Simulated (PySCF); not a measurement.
# C3H6BF, SMILES `C=C(F)BC`: electronic structure

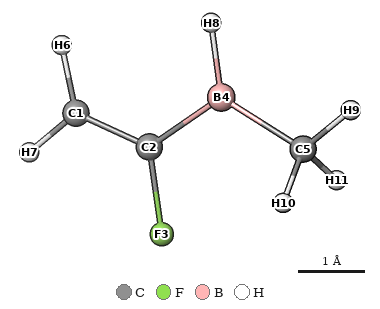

The molecule, with its atoms numbered as below. No frequency check shows the geometry to be a minimum.

Geometry (Å), atoms numbered from 1:

```
C1      -1.8232    0.6195   -0.0008
C2      -0.6041    0.0806    0.0006
F3      -0.5537   -1.2859    0.0007
B4       0.7513    0.8412    0.0010
C5       2.0839    0.0207   -0.0001
H6      -1.9425    1.6864   -0.0017
H7      -2.7168    0.0165   -0.0018
H8       0.7184    2.0102    0.0022
H9       2.9903    0.6192   -0.0036
H10      2.1206   -0.6421    0.8615
H11      2.1173   -0.6476   -0.8654
```

### 1. Excited states

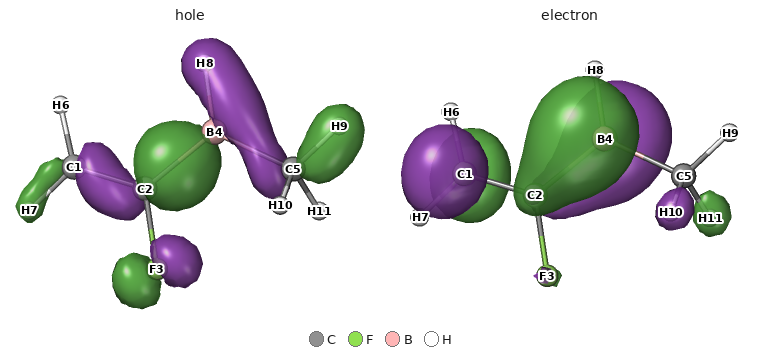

Leading natural transition orbital pair of S₁ (TDA singlet states); the surfaces enclose about 70 % of each orbital's density.

Computed with PySCF, PBE0/def2-SVPD, geometry: GFN2-xTB.

**Where does the state lie, and where do hole and electron sit?**

5.66 eV (219 nm), f = 0.001 (very weak); the leading pair carries 100 %; hole on C2 (25 %), B4 (22 %) and F3 (16 %), electron on B4 (41 %), C1 (23 %) and C2 (14 %); their centroids lie 0.5 Å apart. In canonical orbitals it is mainly HOMO−1 → LUMO (84 %). The HOMO–LUMO gap is 6.04 eV.

### 2. Localised orbitals

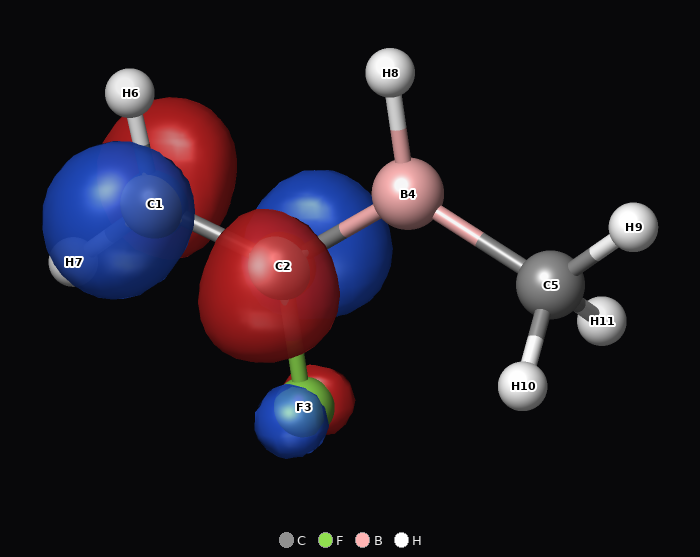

Intrinsic bond orbitals (IBO), occupied and valence-virtual; each surface holds about 80 % of the orbital's density. Energies are diagonal elements of the Fock matrix.

Level of theory: B3LYP/def2-TZVP (PySCF), at a geometry from GFN2-xTB. This is a single-reference result, which may miss multireference character in this system.

**What does this orbital represent?**

π* orbital C1–C2 (C1 48 %, C2 48 %, F3 4 %; 1.0 eV).

### 3. Stretching a bond

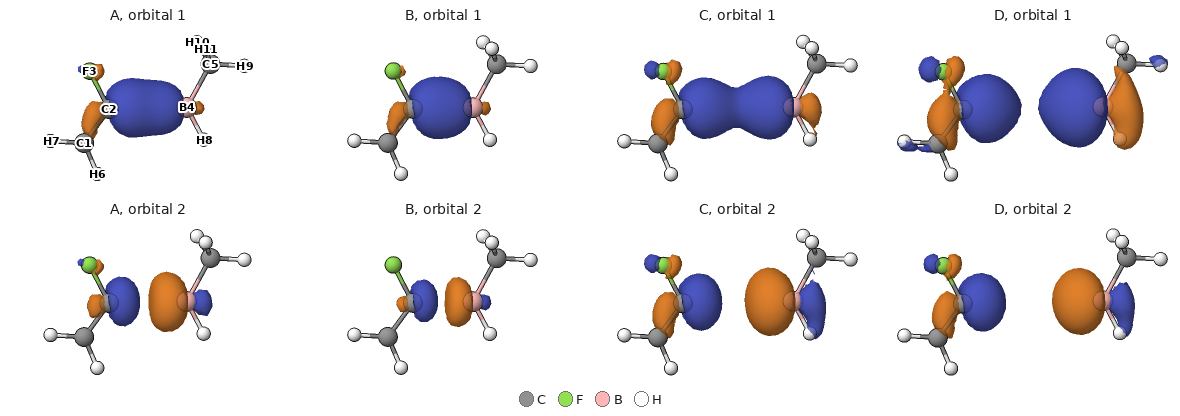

Rigid stretch of the C2–B4 bond. The two CASSCF(2,2) natural orbitals nearest half filling (orbital 1 the more occupied).

Level of theory: def2-SVP basis (PySCF), at a geometry from GFN2-xTB.

**The columns are at 1.92, 2.48, 3.52 and 4.48 Å, in some order. Assign them, and give the occupations.**

A: 2.48 Å, occupations 1.88 and 0.12. B: 1.92 Å, occupations 1.97 and 0.03. C: 3.52 Å, occupations 1.44 and 0.56. D: 4.48 Å, occupations 1.13 and 0.87.

UHF's ⟨S²⟩ passes 1 along the scan (up to 1.28), so it also polarises electrons outside the stretched bond; its energy lowering isn't due to that bond alone.

UHF already breaks spin symmetry near equilibrium here (⟨S²⟩ = 0.06 at 1.60 Å), for reasons apart from this bond.

**How much energy does the stretch cost?**

By CASSCF, 5.0 eV from the lowest point of the scan (1.60 Å) to 4.48 Å; RHF gives 8.3 eV from its own lowest point. The fragments aren't relaxed and dynamic correlation is missing, so this isn't a bond dissociation energy.

The PySCF runs shown took 6.1 min, 26 s and 7.2 min on 1 thread of Arm Neoverse V1, on a shared host.
